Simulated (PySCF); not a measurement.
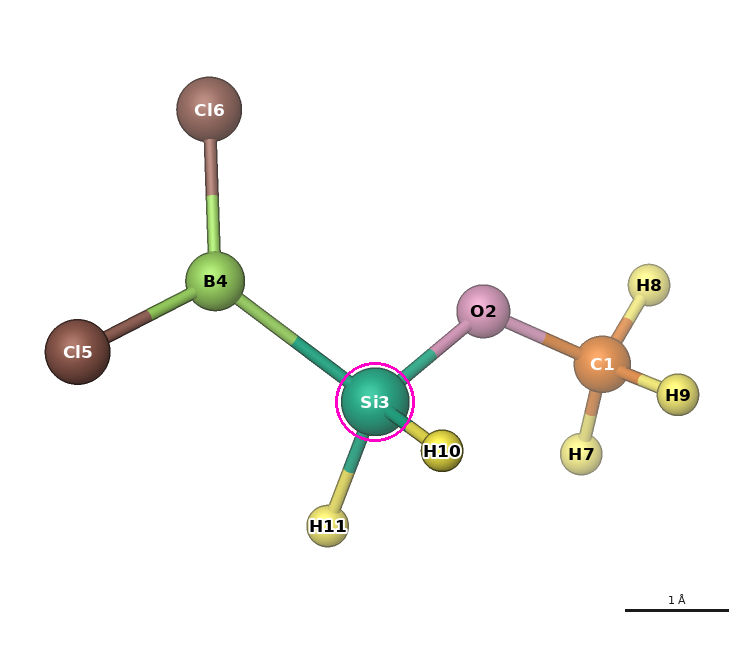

Orthographic view. Depth is shown by fading: the farther an atom, the more it takes the colour of the background. The geometry was computed by an optimisation with PBE0-D3(BJ)/def2-SVP. No frequency run is at hand to confirm it as a minimum.

Which atoms are bonded to the circled atom?

The circled atom is Si3; it is bonded to O2, B4, H10, H11.

Of Si3 and H10, which is nearer the viewer?

H10; the bond to Si3 points away from the viewer, so it looks shorter than its 1.50 Å.

What is the shortest path along bonds from the circled atom to H8?

Si3–O2–C1–H8, 3 bonds; through space the two are 3.62 Å apart.

Which two atoms are farthest apart in space?

Cl5 and H8, 6.62 Å.

The PBE0-D3(BJ)/def2-SVP geometry optimisation behind this (11 atoms in its input) took 46 s of wall time on one thread of Arm Neoverse V2, with a peak memory of 0.52 GiB. The host was shared, so the time is rough.
